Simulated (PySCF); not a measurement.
```yaml
atoms:
  - { symbol: Si, position_ang: [-0.0020, -0.0015, -0.0528] }
  - { symbol: C, position_ang: [0.0070, -0.0140, 1.7971] }
  - { symbol: C, position_ang: [0.0087, -0.0256, 3.0149] }
  - { symbol: H, position_ang: [0.0066, -0.0373, 4.0903] }
  - { symbol: C, position_ang: [1.7780, -0.0005, -0.6493] }
  - { symbol: H, position_ang: [1.8180, -0.0412, -1.7495] }
  - { symbol: H, position_ang: [2.3219, -0.8723, -0.2542] }
  - { symbol: H, position_ang: [2.3064, 0.9075, -0.3208] }
  - { symbol: C, position_ang: [-0.8922, 1.5504, -0.6234] }
  - { symbol: H, position_ang: [-0.8881, 1.6176, -1.7231] }
  - { symbol: H, position_ang: [-0.4010, 2.4503, -0.2230] }
  - { symbol: H, position_ang: [-1.9388, 1.5552, -0.2830] }
  - { symbol: C, position_ang: [-0.8991, -1.5405, -0.6460] }
  - { symbol: H, position_ang: [-1.9276, -1.5703, -0.2549] }
  - { symbol: H, position_ang: [-0.3817, -2.4521, -0.3099] }
  - { symbol: H, position_ang: [-0.9506, -1.5600, -1.7460] }
```

Geometry: PBE0-D3(BJ)/def2-SVP.

Theory: PBE0/pcSseg-1, SCF density, gas phase, non-relativistic in PySCF.

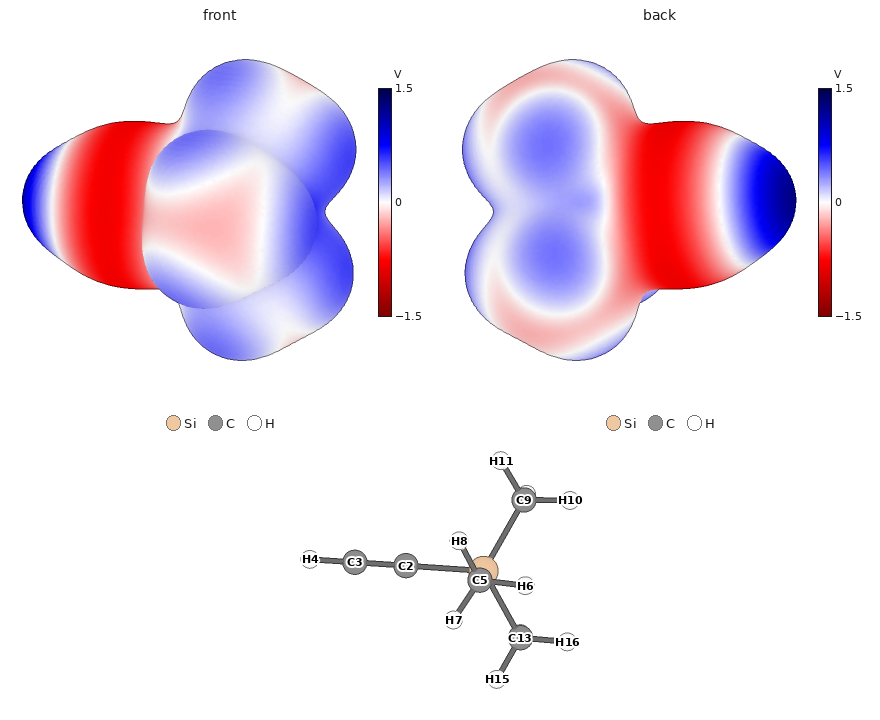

C₅H₁₀Si (SMILES C#C[Si](C)(C)C). The electrostatic potential painted on the density surface at 0.001 e/bohr³, seen from the front and from behind; the colour scale runs from red (negative) to blue (positive). The bare structure is drawn below in the same view.

**Which sites attract a positive test charge, and which a negative one?**

A positive charge is drawn to the negative regions and a negative charge to the positive ones. The most negative region (about −0.8 V) lies over C2 and C3, the most positive (about +1.2 V) over H4.

Cost: the PBE0/pcSseg-1 NMR shielding run behind this (16 atoms in its input) took 66 s (wall time) on one thread of Intel Xeon at 2.5 GHz, with a peak memory of 0.94 GiB. The host was shared with other jobs.
